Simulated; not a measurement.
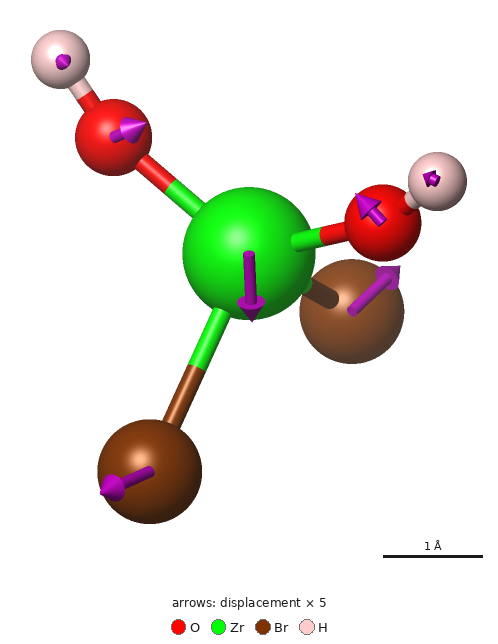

This is a relaxation of ZrH2O2Br2. The starting structure is drawn; purple arrows show the displacements, magnified 5 times. The two geometries are superimposed by the best rigid fit.

Style: ball-and-stick. Shown at a tilt.

The start comes from GFN2-xTB.

Theory: RKS PBE0-D4/def2-TZVP.

Input
```yaml
crystal:
  periodic: [false, false, false]
  atoms:
    - {symbol: O, position_ang: [-1.242820, 0.760220, 0.955490]}
    - {symbol: Zr, position_ang: [-0.022030, 0.047310, -0.221310]}
    - {symbol: O, position_ang: [1.405950, -1.002310, 0.274440]}
    - {symbol: Br, position_ang: [-1.293730, -1.190570, -1.970220]}
    - {symbol: Br, position_ang: [0.849280, 1.907120, -1.631940]}
    - {symbol: H, position_ang: [-1.702330, 0.984510, 1.766260]}
    - {symbol: H, position_ang: [2.005690, -1.506290, 0.827270]}
basis:
  gaussian: {orbitals: def2-TZVP}
hamiltonian: {xc: pbe0, dispersion: d4}
relax: {f_tol: 0.005, max_steps: 150}
```

Run as
```bash
dft run in.yaml --threads 4 --pin off --events-out ev --progress --plain --max-ram 11315MiB
```

Q: What did the optimiser do to the structure, and how much energy did it gain?

A: The largest moves after the best rigid fit, 0.18 Å, are those of Br4 and Br5. By element the largest moves are Br 0.18 Å, Zr 0.16 Å, O 0.10 Å, H 0.04 Å. Some distances before and after: O1–Zr2 1.839 → 1.890 Å, Zr2–Br4 2.492 → 2.515 Å, O1–H6 0.959 → 0.953 Å. Bond angles that change, for instance: O1–Zr2–O3 124.3° → 110.6°, Br4–Zr2–Br5 98.7° → 110.6°, Zr2–O3–H7 160.1° → 171.7°. Over 8 geometry steps the energy falls by 28.3 kJ/mol. The largest force component goes from 2.8 to 0.00015 eV/Å. The forces were under the threshold at step 6 (counted from 0), but the run went on from there.

The PBE0-D4/def2-TZVP relaxation behind this (7 atoms in its input) needed 45 s (wall time) on 4 threads of Arm Neoverse V2. The host was shared, so the time is rough. The program was a development build.
